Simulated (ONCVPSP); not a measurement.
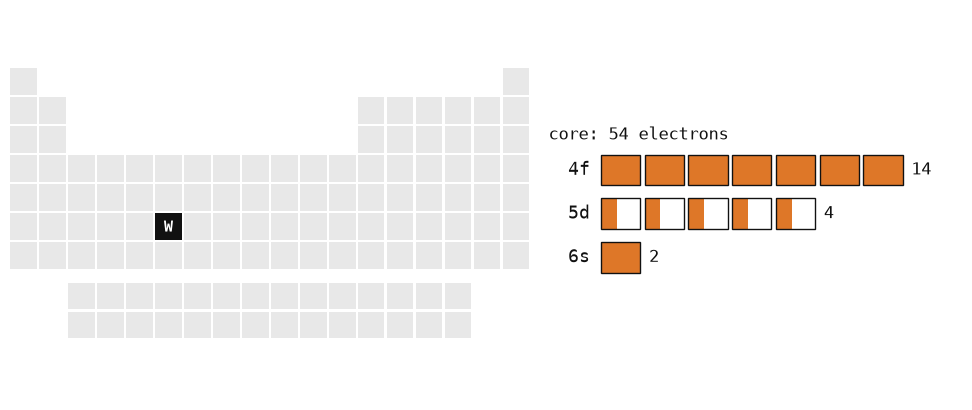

Figure 1. Left, the place of tungsten in the periodic table; right, the valence shells of the reference configuration: a box for each of the 2l + 1 orbitals, shaded by the share of the shell that is filled, with the electron count at the right.

**Run report: W, pseudopotential generation**

System: tungsten (W, Z = 74), core [Xe], reference valence 4f14 5d4 6s2, valence charge 20.
Method: ONCV potential, PBE, scalar-relativistic, made with ONCVPSP 4.0.1.

**Input**
```
# ATOM AND REFERENCE CONFIGURATION
# atsym  z   nc   nv     iexc    psfile
  W 74.00   11    3        4      upf
#
#   n    l    f
    1    0    2.00
    2    0    2.00
    2    1    6.00
    3    0    2.00
    3    1    6.00
    3    2   10.00
    4    0    2.00
    4    1    6.00
    4    2   10.00
    5    0    2.00
    5    1    6.00
    4    3   14.00
    5    2    4.00
    6    0    2.00
#
# PSEUDOPOTENTIAL AND OPTIMIZATION
# lmax
    3
#
#   l,   rc,      ep,       ncon, nbas, qcut
    0    2.15    0.00    3    6    3.90
    1    3.10    0.34    3    5    2.20
    2    2.85    0.00    4    7    5.70
    3    0.65    0.00    4    8   21.90
#
# LOCAL POTENTIAL
# lloc, lpopt,  rc(5),   dvloc0
    4    2    0.45    2.00
#
# VANDERBILT-KLEINMAN-BYLANDER PROJECTORs
# l, nproj, debl
    0    3    1.40
    1    3    3.30
    2    2    2.60
    3    1    3.70
#
# MODEL CORE CHARGE
# icmod, fcfact, rcfact
    3    5.00    1.65
#
# LOG DERIVATIVE ANALYSIS
# epsh1, epsh2, depsh
   -3.00    5.00    0.02
#
# OUTPUT GRID
# rlmax, drl
    6.00    0.01
#
# TEST CONFIGURATIONS
# ncnf
    4
# nvcnf
#   n    l    f
    3
    4    3   14.00
    5    2    4.00
    6    0    1.00
#
    3
    4    3   14.00
    5    2    4.00
    6    0    0.00
#
    3
    4    3   14.00
    5    2    3.00
    6    0    0.00
#
    4
    4    3   14.00
    5    2    4.00
    6    0    0.00
    6    1    1.00
#
```

Command:
```bash
oncvpsp.x < W.dat > W.out
```

**Output (extracts)**
```
ONCVPSP  (Optimized Norm-Conservinng Vanderbilt PSeudopotential)
scalar-relativistic version 4.0.1

#   n    l    f        energy (Ha)
    1    0    2.00    -2.5540165E+03
    2    0    2.00    -4.4081250E+02
    2    1    6.00    -3.8546869E+02
    3    0    2.00    -1.0152223E+02
    3    1    6.00    -8.5135760E+01
    3    2   10.00    -6.6302367E+01
    4    0    2.00    -2.0944040E+01
    4    1    6.00    -1.5570103E+01
    4    2   10.00    -8.7621447E+00
    5    0    2.00    -2.9058909E+00
    5    1    6.00    -1.5876493E+00
    4    3   14.00    -1.2203271E+00
    5    2    4.00    -1.6464925E-01
    6    0    2.00    -2.0995059E-01

Reference configufation results
  iterations    36
  all-electron total energy (Ha)   -1.61425134D+04

Begin loop to  construct optimized pseudo wave functions
and semi-local pseudopoentials for all angular momenta

   Wellstate for l =  0  n =  7
     eigenvalue =   1.1900
     asymptotic potential =   1.6900
     half-point radius =  3.6687

   Wellstate for l =  0  n =  8
     eigenvalue =   2.5900
     asymptotic potential =   3.0900
     half-point radius =  3.9513

Calculating optimized projector #   1

 for l=   0

    Fraction of norm inside rc  0.169993
    Optimizing pswf for qcut=   3.89 a_B^-1,  ecut=   7.58 Ha
    Residual kinetic energy error=  1.23D-04 Ha

    Energy error per electron        Cutoff
         Ha          eV             Ha
         0.01000     0.27211        2.06
         0.00100     0.02721        3.35
         0.00010     0.00272       10.04
         0.00001     0.00027       42.18

Calculating optimized projector #   2

 for l=   0

    Fraction of norm inside rc  0.227111
    Optimizing pswf for qcut=   3.89 a_B^-1,  ecut=   7.58 Ha
    Residual kinetic energy error=  2.26D-04 Ha

    Energy error per electron        Cutoff
         Ha          eV             Ha
         0.01000     0.27211        4.29
         0.00100     0.02721        5.48
         0.00010     0.00272       23.65
         0.00001     0.00027       39.71

Calculating optimized projector #   3

 for l=   0

    Fraction of norm inside rc  0.131049
    Optimizing pswf for qcut=   3.89 a_B^-1,  ecut=   7.58 Ha
    Residual kinetic energy error=  1.38D-03 Ha

    Energy error per electron        Cutoff
         Ha          eV             Ha
         0.01000     0.27211        5.54
         0.00100     0.02721        8.25
         0.00010     0.00272       27.18
         0.00001     0.00027       47.59

WARNING wellstate: moderately localized bound state found for n= 6 l=  1
WARNING scattering state with energy  0.05000000
WARNING will be used for the first projector

   Wellstate for l =  1  n =  7
     eigenvalue =   0.0500
     asymptotic potential =   0.5500
     half-point radius = 27.0543

   Wellstate for l =  1  n =  9
     eigenvalue =   3.3500
     asymptotic potential =   3.8500
     half-point radius =  4.9473

   Wellstate for l =  1  n = 11
     eigenvalue =   6.6500
     asymptotic potential =   7.1500
     half-point radius =  5.0227

Calculating optimized projector #   1

 for l=   1

    Fraction of norm inside rc  0.057705
    Optimizing pswf for qcut=   2.21 a_B^-1,  ecut=   2.43 Ha
    Residual kinetic energy error=  2.18D-04 Ha

    Energy error per electron        Cutoff
         Ha          eV             Ha
         0.01000     0.27211        0.35
         0.00100     0.02721        1.13
         0.00010     0.00272        3.01
         0.00001     0.00027        6.71

Calculating optimized projector #   2

 for l=   1

    Fraction of norm inside rc  0.213271
    Optimizing pswf for qcut=   2.21 a_B^-1,  ecut=   2.43 Ha
    Residual kinetic energy error=  6.29D-01 Ha

    Energy error per electron        Cutoff
         Ha          eV             Ha
         0.01000     0.27211        8.56
         0.00100     0.02721       10.63
         0.00010     0.00272       17.37
         0.00001     0.00027       37.29

Calculating optimized projector #   3

 for l=   1

    Fraction of norm inside rc  0.141489
    Optimizing pswf for qcut=   2.21 a_B^-1,  ecut=   2.43 Ha
    Residual kinetic energy error=  1.46D+00 Ha

    Energy error per electron        Cutoff
         Ha          eV             Ha
         0.01000     0.27211       12.57
         0.00100     0.02721       13.93
         0.00010     0.00272       15.74
         0.00001     0.00027       22.12

   Wellstate for l =  2  n =  8
     eigenvalue =   2.4354
     asymptotic potential =   2.9354
     half-point radius =  5.0263

Calculating optimized projector #   1

 for l=   2

    Fraction of norm inside rc  0.824633
    Optimizing pswf for qcut=   5.70 a_B^-1,  ecut=  16.27 Ha
    Residual kinetic energy error=  1.61D-07 Ha

    Energy error per electron        Cutoff
         Ha          eV             Ha
         0.01000     0.27211        8.48
         0.00100     0.02721       10.74
         0.00010     0.00272       12.65
         0.00001     0.00027       13.98

Calculating optimized projector #   2

 for l=   2

    Fraction of norm inside rc  0.207718
    Optimizing pswf for qcut=   5.70 a_B^-1,  ecut=  16.27 Ha
    Residual kinetic energy error=  7.65D-06 Ha

    Energy error per electron        Cutoff
         Ha          eV             Ha
         0.01000     0.27211       10.37
         0.00100     0.02721       12.67
         0.00010     0.00272       14.38
         0.00001     0.00027       16.95

Calculating optimized projector #   1

 for l=   3

    Fraction of norm inside rc  0.649476
    Optimizing pswf for qcut=  21.92 a_B^-1,  ecut= 240.26 Ha
    Residual kinetic energy error=  1.88D-03 Ha

    Energy error per electron        Cutoff
         Ha          eV             Ha
         0.01000     0.27211      216.90
         0.00100     0.02721      304.34
         0.00010     0.00272      635.37
         0.00001     0.00027      866.05

Construct Vanderbilt / Kleinmman-Bylander projectors

B matrix Hermiticity error, ll=   0
   1   2    9.1119E-05
   1   3   -1.6680E-04
   2   3    1.1643E-04

  Orthonormal projector coefficients  4.2514E+01  8.2475E+00  2.9782E+00

B matrix Hermiticity error, ll=   1
   1   2   -4.2410E-05
   1   3   -8.2092E-05
   2   3   -1.9423E-04

  Orthonormal projector coefficients  1.7048E+01  2.7235E+00  5.0321E-01

B matrix Hermiticity error, ll=   2
   1   2    1.5844E-04

  Orthonormal projector coefficients  1.0750E+01 -1.0582E+00

Model core correction analysis
  based on d2Exc/dn_idn_j

d2excae - all-electron derivatives

   -2.513205D-02   -2.675293D-03   -8.675690D-04
   -2.675264D-03   -1.789952D-02   -1.296839D-02
   -8.675530D-04   -1.296653D-02   -2.405101D-02

d2excps - pseudofunction derivatives with no core correction

   -5.219827D-02   -3.965920D-03   -3.003324D-04
   -3.965676D-03   -2.765604D-02   -1.552341D-02
   -3.003097D-04   -1.552120D-02   -2.513074D-02

rms 2nd derivative error    9.695156E-03

rmatch, rhocmatch    1.6717    1.1116

Teter function model core charge with specified parameters

d2excps - pseudofunction derivatives with core correction

   -4.963390D-02   -2.768636D-03   -2.335704D-04
   -2.768626D-03   -1.559241D-02   -1.053312D-02
   -2.335667D-04   -1.053270D-02   -1.937397D-02

rms 2nd derivative error    8.434144E-03

Pseudoatom total energy -207.188686

Diagnostic tests using Vanderbilt-Kleinman-Bylander pseudopotentials
  1 or more projectors used as specified by nproj input data

   l    rcore       rmatch      e in        delta e   norm test  slope test

   0   2.1620186   2.2276622  -0.2099506  -0.0000319   0.9999192   1.0003016
run_diag: lschvkbbe ERROR   2   1   0  60  1.19004941E+00  1.02104447E+00
   0   2.1620186   2.2276622   1.1900494  -0.1690049   0.0856937   0.1136572
run_diag: lschvkbbe ERROR   3   2   0  60  2.59004941E+00  2.28104447E+00
   0   2.1620186   2.2276622   2.5900494  -0.3090049   5.8788805   1.0596089

   1   3.1141265   3.2086782   0.0500000   0.0000168   1.0000362   1.0000362
   1   3.1141265   3.2086782   3.3500000   0.0001351   1.0000882   1.0000882
   1   3.1141265   3.2086782   6.6500000   0.0000228   1.0001134   1.0001134

   2   2.8639440   2.9508996  -0.1646492  -0.0000005   1.0000453   1.0000487
   2   2.8639440   2.9508996   2.4353508   0.0000011   1.0000752   1.0000752

   3   0.6535266   0.6733691  -1.2203271   0.0003959   1.0000491   0.9999023

 Testing for bound ghosts
   n   l    E NL Schr. Eq   E Basis Diag.   E Cutoff

       0                      -15.875764     55.48  WARNING - GHOST(-)
       0                       -2.949880     55.48  WARNING - GHOST(-)
   1   0       -0.209982       -0.199937     55.48

       1                      -20.761351     15.76  WARNING - GHOST(-)
   2   1       -0.050073       -0.042701     15.76

       2                       -3.168879     31.54  WARNING - GHOST(-)
   3   2       -0.164650       -0.164390     31.54

   4   3       -1.219931       -1.198373    692.64

 Testing for highly-localized positive-energy ghosts
       l    <radius>/rc     E Basis Diag.   E Cutoff

       0        0.769375        6.617116     55.48  WARNING - GHOST(+)

       1        0.289191        3.755995     15.76  WARNING - GHOST(+)

Test configuration 0

   n   l     f        eae           eps        diff
   1   0  2.0000-2554.01648257
   2   0  2.0000 -440.81249975
   2   1  6.0000 -385.46869021
   3   0  2.0000 -101.52222840
   3   1  6.0000  -85.13576036
   3   2 10.0000  -66.30236720
   4   0  2.0000  -20.94403960
   4   1  6.0000  -15.57010256
   4   2 10.0000   -8.76214472
   5   0  2.0000   -2.90589091
   5   1  6.0000   -1.58764932
   4   3 14.0000   -1.22032709   -1.21993115    3.96D-04
   5   2  4.0000   -0.16464925   -0.16464975   -4.98D-07
   6   0  2.0000   -0.20995059   -0.20998246   -3.19D-05

    Total energies and differences
      AE_ref= -1.61425134D+04  AE_tst= -1.61425134D+04  dif=  0.00D+00
      PS_ref= -2.07188686D+02  PS_tst= -2.07188686D+02  dif= -6.25D-13
      PSP excitation error=  6.25D-13

Test configuration 1

   n   l     f        eae           eps        diff
   1   0  2.0000-2554.29339267
   2   0  2.0000 -441.08744223
   2   1  6.0000 -385.74369191
   3   0  2.0000 -101.79738334
   3   1  6.0000  -85.41091876
   3   2 10.0000  -66.57739252
   4   0  2.0000  -21.21929772
   4   1  6.0000  -15.84531711
   4   2 10.0000   -9.03722917
   5   0  2.0000   -3.18114191
   5   1  6.0000   -1.86379527
   4   3 14.0000   -1.49534176   -1.49260085    2.74D-03
   5   2  4.0000   -0.43098130   -0.43455143   -3.57D-03
   6   0  1.0000   -0.44766545   -0.45382573   -6.16D-03

    Total energies and differences
      AE_ref= -1.61425134D+04  AE_tst= -1.61421869D+04  dif=  3.26D-01
      PS_ref= -2.07188686D+02  PS_tst= -2.06859532D+02  dif=  3.29D-01
      PSP excitation error= -2.69D-03

Test configuration 2

   n   l     f        eae           eps        diff
   1   0  2.0000-2554.61257383
   2   0  2.0000 -441.40399517
   2   1  6.0000 -386.06033646
   3   0  2.0000 -102.11383988
   3   1  6.0000  -85.72738216
   3   2 10.0000  -66.89373317
   4   0  2.0000  -21.53583630
   4   1  6.0000  -16.16181158
   4   2 10.0000   -9.35356450
   5   0  2.0000   -3.49679521
   5   1  6.0000   -2.17922323
   4   3 14.0000   -1.81143461   -1.80780695    3.63D-03
   5   2  4.0000   -0.73062511   -0.74137135   -1.07D-02

    Total energies and differences
      AE_ref= -1.61425134D+04  AE_tst= -1.61416107D+04  dif=  9.03D-01
      PS_ref= -2.07188686D+02  PS_tst= -2.06271408D+02  dif=  9.17D-01
      PSP excitation error= -1.46D-02

Test configuration 3

psatom: WARNING lschvkbb convergence error n,l,iter=   1   0  41
ea(ii),et,emin,emax -8.214741E-01 -8.403735E-01 -8.403735E-01 -8.403735E-01
run_config: WARNING for fully non-local PS atom, stg. 1
 WARNING no output for configuration 4

Test configuration 4

   n   l     f        eae           eps        diff
   1   0  2.0000-2554.34883762
   2   0  2.0000 -441.14204551
   2   1  6.0000 -385.79825776
   3   0  2.0000 -101.85221637
   3   1  6.0000  -85.46574453
   3   2 10.0000  -66.63216519
   4   0  2.0000  -21.27427987
   4   1  6.0000  -15.90027097
   4   2 10.0000   -9.09210723
   5   0  2.0000   -3.23605322
   5   1  6.0000   -1.91832383
   4   3 14.0000   -1.55015568   -1.54630283    3.85D-03
   5   2  4.0000   -0.47758823   -0.48225290   -4.66D-03
   6   1  1.0000   -0.27735945   -0.28145642   -4.10D-03

    Total energies and differences
      AE_ref= -1.61425134D+04  AE_tst= -1.61419865D+04  dif=  5.27D-01
      PS_ref= -2.07188686D+02  PS_tst= -2.06657081D+02  dif=  5.32D-01
      PSP excitation error= -4.73D-03
```

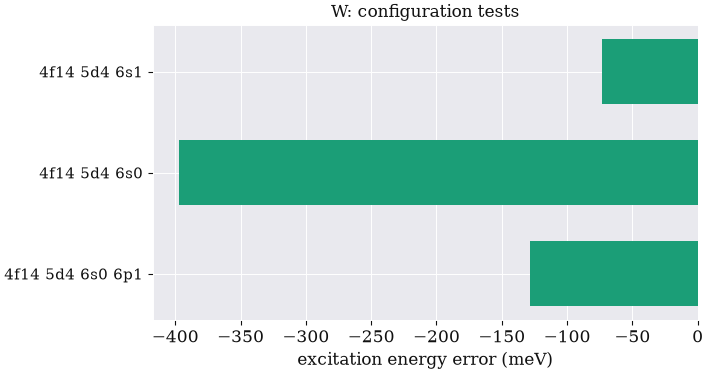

Figure 2. Errors, all-electron minus pseudo, of the energies of valence configurations relative to the unpolarised reference 4f14 5d4 6s2. Not all tests gave a result: 1 of 4 tests not solved.

- Worst configuration: 4f14 5d4 6s0 (charge +2): the error is -397 meV on an all-electron energy of +24.56 eV relative to the reference, or 1.6 %.
- Configurations within 10 meV and within 50 meV: 0 and 0 of 3.
- Errors in meV: 4f14 5d4 6s1: -73; 4f14 5d4 6s0: -397; 4f14 5d4 6s0 6p1: -129. The potential isn't sound: its ghost test gives GHOST(-) flagged for s at -432.0 eV, s at -80.3 eV, p at -564.9 eV, d at -86.2 eV; GHOST(+) flagged for s at 180.1 eV, p at 102.2 eV.

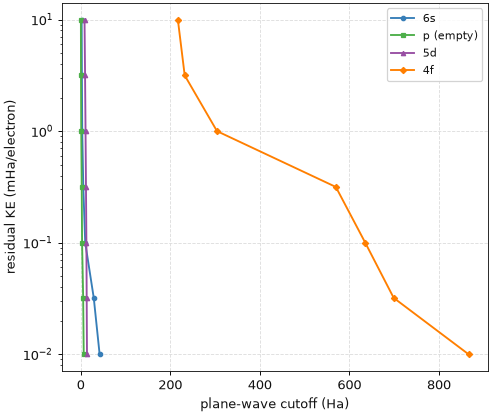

Figure 3. Residual kinetic energy of the pseudo-waves (the first of each channel, and further valence shells) beyond the plane-wave cutoff, as the generator prints it.

- Cutoffs for 1 mHa per electron: 4f: 304 Ha; 5d: 11 Ha; 6s: 3.4 Ha; p (empty): 1.1 Ha.
- Hardest wave at 1 mHa per electron: 4f, with rc = 0.65 bohr and qcut = 21.9 1/bohr. The optimisation minimises, but can't always remove, the kinetic energy above qcut²/2 = 239.8 Ha, and a larger rc would as a rule soften the wave at some cost in transferability.
- Cutoffs for the occupied states: 304 Ha for 1 mHa and 635 Ha for 0.1 mHa per electron. The first is set by 4f.

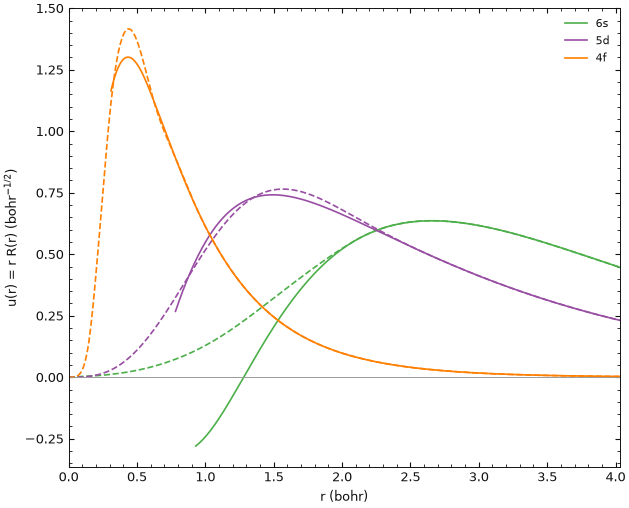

Figure 4. Partial waves u(r) = r R(r), all-electron (solid) and pseudo (dashed). The innermost oscillations of some all-electron curves aren't drawn. Reference configuration 4f14 5d4 6s2.

- Matching radii: 6s at 2.15 bohr; 5d at 2.85 bohr; 4f at 0.65 bohr. The curves merge smoothly, so the plot gives these only roughly.
- Nodes of the pseudo-waves: 6s has no node; 5d has no node; 4f has no node.
- Cutoffs needed: 304 Ha (loose) and 635 Ha (tight), as the cutoffs at which the residual kinetic energy of the hardest occupied pseudo-wave falls to 1 and 0.1 mHa per electron.

**Results in brief**

- outcome: generated, with a ghost state
- cutoffs needed: 304 Ha and 635 Ha (the cutoffs at which the residual kinetic energy of the hardest occupied pseudo-wave falls to 1 and 0.1 mHa per electron)
- ghost test: GHOST(-) flagged for s at -432.0 eV, s at -80.3 eV, p at -564.9 eV, d at -86.2 eV; GHOST(+) flagged for s at 180.1 eV, p at 102.2 eV
- configuration tests: 1 of 4 tests not solved
- rms error of d²Exc/dni dnj: 9.70 mHa without and 8.43 mHa with the model core
- largest excitation error among the tests solved: -397 meV (all-electron minus pseudo) for 4f14 5d4 6s0
- clearest signs, in the scattering phases, of states that the all-electron atom lacks: p near 3.8 Ha
- range over which the phases arctan(r R′/R) at the test radius agree within 0.05 rad (a looser test near the poles than one of phase shifts): p: between about -1.5 and 1.9 Ha; d: up to about 4.0 Ha; f: over the whole range computed; s: not judged, the stored energies step over a narrow level
- hardware: 1 CPU thread, shared host
- wall time: 9.6 s

**Remarks**

The potential has a bound ghost state, so it can't be used as it stands. An excitation error of 397 meV in its own tests makes this a poorly transferable potential. Warnings of the program, in the generation or the tests: wellstate: moderately localized bound state found for n= 6 l= 1; psatom: WARNING lschvkbb convergence error n,l,iter= 1 0 41.
